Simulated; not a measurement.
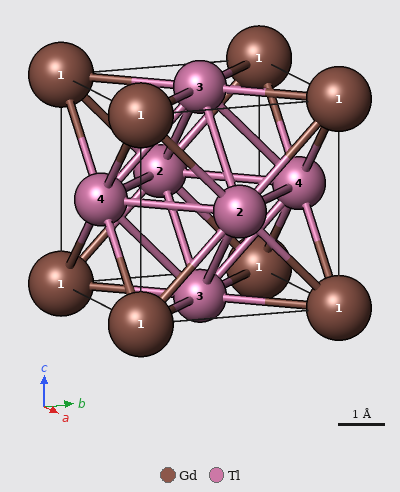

The structure as given in the input (ball-and-stick view of the cell of the calculation, seen slightly off an axis; atoms are numbered from 1 in the order of the input). An atom can appear more than once, as a periodic image. Near neighbours in the periodic cell (some may lie outside the picture): Gd has 12 Tl at 3.33 Å; Tl has 4 Gd at 3.33 Å and 8 Tl at 3.33 Å.

# Single-point calculation of GdTl3

The run: single-point calculation of GdTl3 (Pm-3m, 4 atoms in the cell). Method and program: DFT r2SCAN, scalar-relativistic, plane waves, PAW, spin-polarised.

The structure was built on a prototype by a generator; it need not be a known phase. Figures and captions count atoms from 1; the log counts them from 0 in places.

Input:
```yaml
crystal:
  lattice:
    - [4.70557985, 0.0, 0.0]
    - [0.0, 4.70557985, 0.0]
    - [0.0, 0.0, 4.70557985]
  atoms:
    - { symbol: Gd, position: [0.0, 0.0, 0.0], spin: 7.0 }
    - { symbol: Tl, position: [0.0, 0.5, 0.5] }
    - { symbol: Tl, position: [0.5, 0.5, 0.0] }
    - { symbol: Tl, position: [0.5, 0.0, 0.5] }
basis:
  ecutwfc: 500
kpoints:
  mp_grid: { grid: [4, 4, 4] }
hamiltonian:
  xc: r2scan
scf:
  occupations: { method: gaussian, width: 0.1 }
  lower_state_search: "off"
output:
  forces: true
  stress: true
  eigenvalues: true
  populations: true
  hubbard: { sites: [{ species: Gd, l: f }] }
magnetization:
  spin_polarized: true
```

Command:
```bash
dft run input.yaml --threads 8 --pin off --max-ram 14336MiB --backend cpu --events-out ev --progress --plain --runs-dir out
```

What the program printed:
```
Gd: projections on atomic orbitals take those of the free atom [Kr 4d10] 4f7 5s2 5p6 5d1 6s2, of charge +0.00 (hamiltonian.pseudopotentials.projection_atoms); the dataset's partial waves leave at most 2.5e-4 of an orbital's norm unspanned inside its sphere
Engine: dft, x86_64-unknown-linux-gnu
Pseudopotentials: kind: paw
Pseudopotential: Gd, paw, valence charge 18, recommended cutoff 500 eV (meta_gga), Gd.paw
Pseudopotential: Tl, paw, valence charge 13, recommended cutoff 500 eV (meta_gga), Tl.paw
Functional definition: r2SCAN
  parameter k0 = 0.174
  parameter k1 = 0.065
  parameter a1 = 4.9479
  exchange = r2scan_x(k0 = k0, k1 = k1, a1 = a1)
  correlation = r2scan_c
Crystal: 4 atoms, lattice volume = 104.193 Å³
Basis set: ecut = 500 eV, 2601 PW (Γ), exchange–correlation on 144×144×144 points (64 copies of the dense FFT grid, shifted against one another)
Bands: 39, of which v1, the nominal top of the filled ones, is band 29 counted from 1 (28 counted from 0)
Symmetry: 48 space group operations
Space group: Pm-3m (ITA 221), of the structure as read, at distance tolerance 4.7e-5 Å
Magnetic group: BNS 221.92 (UNI 1594), of the structure as read, at distance tolerance 4.7e-5 Å
k-points: 10 of 64
Non-local potential: Gd, projectors of the file, l = 0: 3, l = 1: 2, l = 2: 2, l = 3: 3
Non-local potential: Tl, projectors of the file, l = 0: 2, l = 1: 2, l = 2: 2, l = 3: 1
PAW form: soft (Blöchl's): semilocal exchange-correlation on the pseudo side does not see the compensation charge
PAW frozen core: Gd, regenerated for the run's functional (the file was generated under x = pbe(κ = 0.804, μ = 0.2195149727645171), c = pbe(β = 0.06672455060314922))
PAW frozen core: Tl, regenerated for the run's functional (the file was generated under x = pbe(κ = 0.804, μ = 0.2195149727645171), c = pbe(β = 0.06672455060314922))
PAW one-centre angular grid: Gd, 2702 points (default); XC on 224 Gauss nodes
PAW one-centre angular grid: Tl, 590 points (default); XC on 160 Gauss nodes
Initial density: superposition of atomic densities (chi_scale 0.1, normalization cell)
Starting moments: Σ|m| = 7 μB on 1 of 4 sites
Initial wavefunctions: pseudopotential atomic-orbital guess
Functional: x = r2scan, c = r2scan; τ floored in thin density (d = 2e-4 eV/Å³)
iter 1 solved again at ethr=2.58e-3 eV; its pass at ethr=3.10e-3 eV (dr2=1.47e0 eV) is discarded
SCF iter   1: F=-43721.880247 eV  HF=-43718.716333 eV  |F-HF|=3.16e0  |Δ(HF+E_count)|=         —  Δρ=1.68e-1 (↑1.33e-1 ↓1.68e-1)  dr2=1.47e0  dr2_τ=3.69e-1  dr2_m=2.15e1  M=7.496 μB ∫|m|=7.676 μB  β_m=1.00  ethr=2.58e-3  ⟨swp⟩=1.1  Hψ=3958  notcnv=0
preconditioner: auto → Kerker (q_TF=auto, 2.467 Å⁻¹)  [metal: Δε(μ)=0.071 eV  Ē_g=12.475 eV  σ=0.100 eV  W_gap=0.38  n_scr=26 (ndim 8)  ℏωp=27.0 eV  f_vac=0.000  D(μ)=2.46/eV (n_scr^D=18)]
spin=Collinear: Kerker preconditioning applied to the charge; magnetization (m = ρ↑ − ρ↓) channel mixes plain (no charge-response kernel on spin).
SCF iter   2: F=-43722.309821 eV  HF=-43712.913745 eV  |F-HF|=9.40e0  |Δ(HF+E_count)|=    5.80e0  Δρ=1.22e-2 (↑1.13e-2 ↓1.22e-2)  dr2=2.84e-1  dr2_τ=6.58e-2  dr2_m=8.15e-2  M=6.849 μB ∫|m|=7.167 μB  β_m=0.30  ethr=2.58e-3  ⟨swp⟩=3.2  Hψ=2071  notcnv=0  κ⁻¹=1.0e0(r=1)
SCF iter   3: F=-43722.667244 eV  HF=-43717.407205 eV  |F-HF|=5.26e0  |Δ(HF+E_count)|=    4.49e0  Δρ=2.35e-2 (↑7.24e-3 ↓2.35e-2)  dr2=5.98e-1  dr2_τ=2.76e-3  dr2_m=1.50e-1  M=7.105 μB ∫|m|=7.404 μB  β_m=0.30  ethr=4.98e-4  ⟨swp⟩=2.5  Hψ=1735  notcnv=0  defer=19  κ⁻¹=5.3e-2(r=2)
SCF iter   4: F=-43722.968169 eV  HF=-43720.163612 eV  |F-HF|=2.80e0  |Δ(HF+E_count)|=    2.76e0  Δρ=1.46e-2 (↑5.22e-3 ↓1.46e-2)  dr2=2.41e-1  dr2_τ=2.86e-3  dr2_m=6.61e-2  M=7.071 μB ∫|m|=7.378 μB  β_m=0.30  ethr=4.98e-4  ⟨swp⟩=2.0  Hψ=1604  notcnv=0  defer=21  κ⁻¹=2.7e-3(r=3)
SCF iter   5: F=-43723.162346 eV  HF=-43721.689490 eV  |F-HF|=1.47e0  |Δ(HF+E_count)|=    1.53e0  Δρ=7.33e-3 (↑5.31e-3 ↓7.33e-3)  dr2=3.46e-2  dr2_τ=1.92e-3  dr2_m=3.33e-2  M=7.025 μB ∫|m|=7.361 μB  β_m=0.30  ethr=4.22e-4  ⟨swp⟩=2.0  Hψ=1693  notcnv=0  defer=21  κ⁻¹=4.8e-4(r=4)
SCF iter   6: F=-43723.207516 eV  HF=-43722.495528 eV  |F-HF|=7.12e-1  |Δ(HF+E_count)|=   8.06e-1  Δρ=6.04e-3 (↑6.04e-3 ↓2.45e-3)  dr2=2.43e-2  dr2_τ=1.32e-3  dr2_m=1.37e-2  M=6.970 μB ∫|m|=7.328 μB  β_m=0.30  ethr=6.08e-5  ⟨swp⟩=2.0  Hψ=1604  notcnv=0  defer=37  κ⁻¹=8.7e-6(r=5)
SCF iter   7: F=-43723.248676 eV  HF=-43722.869428 eV  |F-HF|=3.79e-1  |Δ(HF+E_count)|=   3.74e-1  Δρ=3.35e-3 (↑3.35e-3 ↓2.83e-3)  dr2=1.17e-3  dr2_τ=4.38e-4  dr2_m=8.89e-3  M=6.993 μB ∫|m|=7.340 μB  β_m=1.00  ethr=4.27e-5  ⟨swp⟩=2.0  Hψ=1609  notcnv=0  defer=49  κ⁻¹=6.3e-6(r=6)
SCF iter   8: F=-43723.259560 eV  HF=-43723.029652 eV  |F-HF|=2.30e-1  |Δ(HF+E_count)|=   1.60e-1  Δρ=5.71e-4 (↑5.71e-4 ↓5.35e-4)  dr2=4.07e-4  dr2_τ=1.06e-4  dr2_m=1.31e-4  M=6.962 μB ∫|m|=7.322 μB  β_m=0.30  ethr=2.05e-6  ⟨swp⟩=2.0  Hψ=1467  notcnv=0  defer=49  κ⁻¹=2.6e-6(r=7)
SCF iter   9: F=-43723.267884 eV  HF=-43723.148230 eV  |F-HF|=1.20e-1  |Δ(HF+E_count)|=   1.19e-1  Δρ=5.49e-4 (↑5.49e-4 ↓4.74e-4)  dr2=4.82e-4  dr2_τ=1.11e-4  dr2_m=1.22e-4  M=6.969 μB ∫|m|=7.323 μB  β_m=1.20  ethr=7.13e-7  ⟨swp⟩=3.0  Hψ=1432  notcnv=0  defer=49
Mixer restart at iter 9: flushing history
spin-set hold released at iteration 9 (site moments contracting): the magnetisation degrees of freedom join the quasi-Newton model from the next iteration; the mixer history was flushed
SCF iter  10: F=-43723.272106 eV  HF=-43723.210392 eV  |F-HF|=6.17e-2  |Δ(HF+E_count)|=   6.22e-2  Δρ=4.76e-4 (↑4.76e-4 ↓1.67e-4)  dr2=3.49e-4  dr2_τ=5.52e-5  dr2_m=3.92e-5  M=6.963 μB ∫|m|=7.318 μB  β_m=1.20  ethr=7.13e-7  ⟨swp⟩=2.0  Hψ=1442  notcnv=0  defer=49  κ⁻¹=1.0e0(r=1)
SCF iter  11: F=-43723.275146 eV  HF=-43723.258447 eV  |F-HF|=1.67e-2  |Δ(HF+E_count)|=   4.81e-2  Δρ=3.23e-4 (↑3.23e-4 ↓2.49e-4)  dr2=2.89e-4  dr2_τ=1.82e-5  dr2_m=1.32e-5  M=6.968 μB ∫|m|=7.319 μB  β_m=1.20  ethr=6.12e-7  ⟨swp⟩=3.0  Hψ=1508  notcnv=0  defer=49  κ⁻¹=3.0e-1(r=2)
SCF iter  12: F=-43723.276021 eV  HF=-43723.274229 eV  |F-HF|=1.79e-3  |Δ(HF+E_count)|=   1.58e-2  Δρ=2.20e-4 (↑1.86e-4 ↓2.20e-4)  dr2=1.36e-4  dr2_τ=4.05e-6  dr2_m=4.83e-6  M=6.983 μB ∫|m|=7.324 μB  β_m=1.20  ethr=5.07e-7  ⟨swp⟩=3.0  Hψ=1518  notcnv=0  defer=49  κ⁻¹=6.7e-2(r=3)
SCF iter  13: F=-43723.275936 eV  HF=-43723.271841 eV  |F-HF|=4.10e-3  |Δ(HF+E_count)|=   2.39e-3  Δρ=1.37e-4 (↑6.96e-5 ↓1.37e-4)  dr2=2.78e-5  dr2_τ=3.58e-6  dr2_m=3.57e-6  M=6.992 μB ∫|m|=7.329 μB  β_m=1.20  ethr=2.39e-7  ⟨swp⟩=2.0  Hψ=1371  notcnv=0  defer=49  κ⁻¹=3.3e-2(r=4)
SCF iter  14: F=-43723.276252 eV  HF=-43723.275924 eV  |F-HF|=3.29e-4  |Δ(HF+E_count)|=   4.08e-3  Δρ=3.39e-5 (↑3.39e-5 ↓2.16e-5)  dr2=3.75e-6  dr2_τ=3.68e-7  dr2_m=1.48e-7  M=6.987 μB ∫|m|=7.326 μB  β_m=1.20  ethr=4.89e-8  ⟨swp⟩=3.0  Hψ=1384  notcnv=0  defer=58  κ⁻¹=9.4e-3(r=5)
SCF iter  15: F=-43723.276280 eV  HF=-43723.276279 eV  |F-HF|=8.04e-7  |Δ(HF+E_count)|=   3.55e-4  Δρ=1.86e-5 (↑1.78e-5 ↓1.86e-5)  dr2=2.05e-6  dr2_τ=1.91e-8  dr2_m=1.14e-8  M=6.984 μB ∫|m|=7.325 μB  β_m=1.20  ethr=6.59e-9  ⟨swp⟩=3.0  Hψ=1383  notcnv=0  defer=58  κ⁻¹=9.2e-4(r=6)
SCF iter  16: F=-43723.276278 eV  HF=-43723.276244 eV  |F-HF|=3.40e-5  |Δ(HF+E_count)|=   3.51e-5  Δρ=1.34e-5 (↑1.12e-5 ↓1.34e-5)  dr2=5.72e-7  dr2_τ=3.14e-8  dr2_m=1.91e-8  M=6.983 μB ∫|m|=7.325 μB  β_m=1.20  ethr=3.59e-9  ⟨swp⟩=2.0  Hψ=1293  notcnv=0  defer=58  κ⁻¹=1.9e-4(r=7)
SCF iter  17: F=-43723.276280 eV  HF=-43723.276274 eV  |F-HF|=5.67e-6  |Δ(HF+E_count)|=   3.06e-5  Δρ=7.11e-6 (↑7.11e-6 ↓5.93e-6)  dr2=1.14e-7  dr2_τ=2.98e-9  dr2_m=8.96e-9  M=6.983 μB ∫|m|=7.325 μB  β_m=1.20  ethr=1.00e-9  ⟨swp⟩=2.0  Hψ=1292  notcnv=0  defer=58  κ⁻¹=6.6e-5(r=8)
SCF iter  18: F=-43723.276281 eV  HF=-43723.276280 eV  |F-HF|=6.06e-7  |Δ(HF+E_count)|=   5.58e-6  Δρ=6.66e-6 (↑6.55e-6 ↓6.66e-6)  dr2=9.16e-8  dr2_τ=2.02e-9  dr2_m=3.73e-9  M=6.983 μB ∫|m|=7.325 μB  β_m=1.20  ethr=1.75e-10  ⟨swp⟩=9.8  Hψ=3689  notcnv=0  κ⁻¹=6.4e-5(r=8)
SCF iter  19: F=-43723.276281 eV  HF=-43723.276281 eV  |F-HF|=2.96e-8  |Δ(HF+E_count)|=   7.23e-7  Δρ=2.43e-6 (↑2.43e-6 ↓2.35e-6)  dr2=1.39e-8  dr2_τ=2.38e-10  dr2_m=2.34e-10  M=6.984 μB ∫|m|=7.325 μB  ethr=1.61e-10  ⟨swp⟩=5.0  Hψ=3148  notcnv=0
SCF 1 converged in 19 iterations: F = -43723.276281 eV  dr2 = 1.39e-8
  greatest PAW one-centre occupation: 0.991 electrons in one spin orbital (limit 2), on the Gd atom at site 0 (counted from 0), in its partial waves of l = 3
```

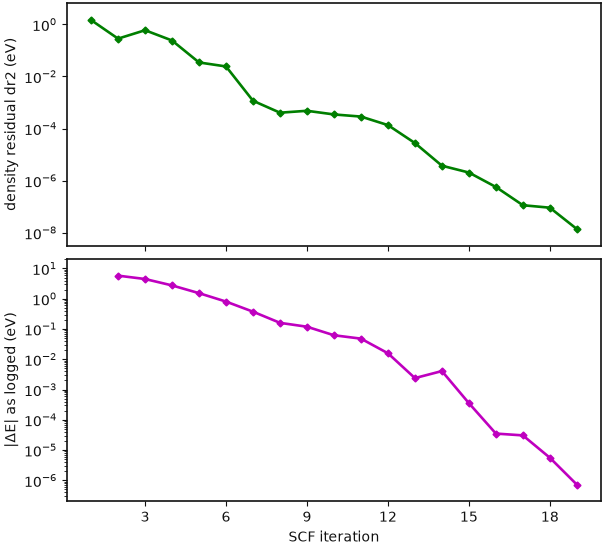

Convergence of the self-consistent field: density residual dr2 and size of the energy change against the SCF iteration. The residual comes down, with one marked jump up, by a factor of about 2, at step 3.

```
this state was not tested for a lower state beside it, because the mixer in use, unlike msr1, does not test its closes by its own steps (another_mixer; see scf.mixing.algorithm and scf.lower_state_search)
SCF converged after 19 iterations
Magnetization: 6.9835 μB (31.9918 up, 25.0082 down)
Absolute magnetization: 7.3267 μB (∫|ρ↑−ρ↓|, with the PAW one-centre terms)
Spin contamination: 0.0943 ħ² per cell (⟨S²⟩ above its minimum at these occupations)
Per-site moments (μB) at R_I (Å): [(7.09365319869411, 1.3725308113067833), (-0.03732256970844558, 1.3725308113067833), (-0.037322569708446586, 1.3725308113067833), (-0.037322569708445955, 1.3725308113067833)]
Free energy (F): -43723.276281 eV
Harris-Foulkes:  -43723.276281 eV  (|F-HF|=2.96e-8)
Internal energy: -43723.263739 eV  (E = F + TS)
E sigma→0 (E₀):  -43723.270010 eV
Entropy (-TS):   -0.012542 eV (-3.135 meV/atom)
Fermi energy:    13.071726 eV
--- Per-component energies (eV) ---
  E_band       = 54.347234
  E_kinetic    = 1411.758493
  E_local      = -4414.432663  (includes V_loc(G=0)·N_el)
  E_nonlocal   = 1235.898567
  E_hartree    = 1732.677263
  E_xc         = -881.386735
  E_vxc        = -754.226928  (∫ρ·V_xc dr)
  E_paw        = -37048.521919  (= ΣΔE_a)
  E_vpaw       = -941.662285  (= ΣTr[D̂ρ^β])
  E_aug_tail   = 0.000056  (compensation charges beyond the density's cutoff)
  E_vtau       = 51.654605  (kinetic-family band-sum trace: ∫τ·v_τ [+ j·A + Jᵃ·Aᵃ] dr)
  E_ewald      = -5762.715409
  E_core_change = 3.458608  (= ΣΔE_core)
  E_smearing   = -0.012542  (= −TS)
  E_closure    = 0.000000  (closes the sum)
  Σ components = -43723.276281   (vs F -43723.276281, Δ=0.00e0)
--- Forces (eV/Å), atoms counted from 1 ---
  atom   1  Gd    -0.00000000    -0.00000000    -0.00000000
  atom   2  Tl     0.00000000    -0.00000000     0.00000000
  atom   3  Tl     0.00000000     0.00000000     0.00000000
  atom   4  Tl     0.00000000    -0.00000000     0.00000000
  max |Σ_I F_I| component: 2.36e-28 eV/Å
--- Stress (GPa, compression-positive) ---
        1.604790      -0.000000       0.000000
        0.000000       1.604790       0.000000
        0.000000       0.000000       1.604790
  P = ⅓ Tr σ = 1.6048 GPa (16.048 kbar)
--- Band table (eV; the first three rows and the last of 20) ---
  k-point 0 ↑: bands = ["-34.6043", "-11.3376", "-11.3376", "-11.3376", "0.3075", "0.3146", "0.3146", "0.3146", "0.5495", "0.5495", "0.8887", "0.8887", "0.8887", "1.0993", "1.0993", "1.3445", "1.4154", "1.4154", "1.4154", "2.4211", "6.9744", "6.9744", "6.9744", "6.9800", "6.9806", "6.9806", "6.9806", "8.7779", "8.7779", "11.5077", "11.5077", "11.5077", "14.9720", "14.9720", "14.9720", "15.6454", "15.6454", "16.6515", "17.0631"]
  k-point 1 ↑: bands = ["-34.6040", "-11.3565", "-11.3387", "-11.3387", "0.3496", "0.4148", "0.4459", "0.4459", "0.5955", "0.6631", "0.8520", "0.9049", "0.9049", "1.0129", "1.0995", "1.2377", "1.2377", "1.2627", "1.4155", "2.9422", "6.8426", "6.9552", "6.9794", "6.9794", "6.9817", "6.9886", "6.9886", "7.0683", "9.0770", "11.5432", "11.5432", "12.8112", "13.3516", "14.5931", "14.5931", "14.9431", "15.8664", "17.8808", "17.8808"]
  k-point 2 ↑: bands = ["-34.6037", "-11.3753", "-11.3398", "-11.3398", "0.3907", "0.5621", "0.6728", "0.7213", "0.7213", "0.8092", "0.8391", "0.8455", "0.8455", "0.8508", "0.9931", "0.9931", "1.0654", "1.1532", "1.4156", "4.1469", "4.9323", "6.9378", "6.9828", "6.9828", "6.9834", "6.9905", "6.9985", "6.9985", "9.5429", "11.4842", "11.4842", "11.9698", "14.0438", "14.8583", "14.8583", "14.9144", "15.9778", "16.2656", "17.0709"]
  k-point 9 ↓: bands = ["-30.9053", "-8.7586", "-8.7586", "-8.7586", "0.4395", "0.4395", "0.4395", "0.4549", "0.6415", "0.6415", "0.6415", "0.9240", "0.9240", "0.9240", "0.9829", "0.9829", "1.3362", "1.3362", "1.3362", "6.7756", "6.7756", "6.7756", "9.4426", "10.7589", "10.7589", "10.7589", "14.0470", "14.0470", "14.0470", "14.0812", "14.0812", "14.0812", "14.1640", "16.3750", "16.8238", "16.8238", "17.8530", "17.8530", "17.8530"]
--- Löwdin populations: 4 sites ---
  site symbol       q [e]    m [muB]
     0     Gd     17.5190     7.1874
     1     Tl     13.1362    -0.0670
     2     Tl     13.1362    -0.0670
     3     Tl     13.1362    -0.0670
  spilling = 0.001273 (of n_electrons = 57.000000)
--- Occupation matrices: 1 shell (Löwdin-built; ε = 2.00e-2, provisional) ---
  Gd0 f_4F: site group Oh (m-3m)
  Gd0 f_4F up     Tr n = 6.9960  λ = 0.999 0.999 0.999 1.000 1.000 1.000 1.000  [7× z3 0.14 (T1u 0.43) T1u(0.43)]
  Gd0 f_4F dn     Tr n = 0.0644  λ = 0.004 0.008 0.008 0.008 0.012 0.012 0.012  [7× z3 0.14 (T1u 0.43) T1u(0.43)]
  Tr n, λ and their labels are of the run-group-symmetrised matrices; stabiliser: 48 of 96 elements of G0×{1,Θ} (closed), max defect 4.1e-15 at τ = 4.2e-3
```

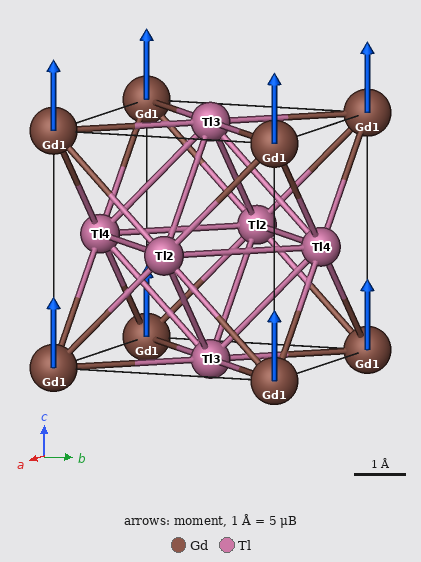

Magnetic moments of the sites as blue arrows (ball-and-stick view of the cell of the calculation, seen slightly off an axis; atoms are numbered from 1 in the order of the input); small moments hardly show. The run is collinear, so the axis drawn is arbitrary. Site moments: Gd1 (7.09 μB). They are counted near the atoms and needn't add up to the moment of the cell.

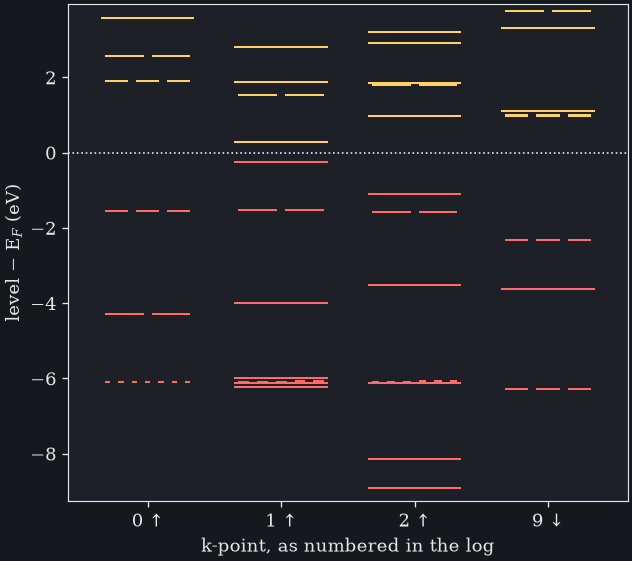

Kohn–Sham levels near the Fermi level (dotted) at the few k-points that the log prints; levels within 0.02 eV of each other stand side by side. The system is metallic on the full mesh.

Key numbers:

```json
{"quantity": "outcome", "value": "converged"}
{"quantity": "space group (tolerance 0.01 Å)", "value": "Pm-3m (221)"}
{"quantity": "electrons treated", "value": "57"}
{"quantity": "free energy", "value": "−43723.2763 eV"}
{"quantity": "Fermi energy", "value": "13.072 eV"}
{"quantity": "gap on the k-point mesh", "value": "none (metallic)"}
{"quantity": "net moment of the cell", "value": "6.98 μB"}
{"quantity": "integrated absolute moment", "value": "7.33 μB"}
{"quantity": "pressure", "value": "1.60 GPa"}
{"quantity": "largest force (length of the vector)", "value": "under 0.001 eV/Å"}
{"quantity": "hardware", "value": "8 threads of AMD EPYC (Zen 3), 64 GiB of memory available, shared host"}
{"quantity": "wall time", "value": "4 s (CPU time 27 s)"}
{"quantity": "peak memory", "value": "0.81 GiB"}
```

Notes:

The electronic state found may not be the lowest one. Warnings of the run: the state was not tested for a lower one. Spin–orbit coupling is left out, which matters for Tl.
